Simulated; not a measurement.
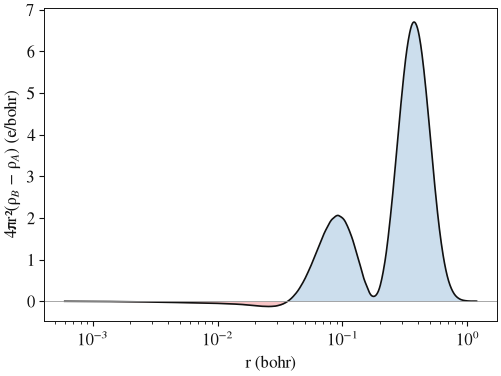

Two charge states of polonium were computed: Po³⁹⁺ in [Kr] 4d9 (open shells shared over both j by 2j + 1); Po⁴¹⁺ in [Kr] 4d7 (open shells shared over both j by 2j + 1). Theory: Dirac Kohn-Sham, PBEsol, spin-unpolarised, spherical densities, point nucleus (computed with the in-house radial solver).

The plot shows the radial density of run B less that of run A; on the logarithmic r axis, areas aren't charges.

### Which run is A and which is B? Where does the charge move?

A is Po⁴¹⁺ in [Kr] 4d7 (open shells shared over both j by 2j + 1); B is Po³⁹⁺ in [Kr] 4d9 (open shells shared over both j by 2j + 1). B holds 2.0 electrons more than A where the difference is positive (most at r = 0.38 bohr) and hardly less anywhere, a net change of +2. The energy of B less that of A is −3946 eV.

Time and hardware: two timed runs behind this took 0.15 s of wall time each, on one thread (processor not recorded).
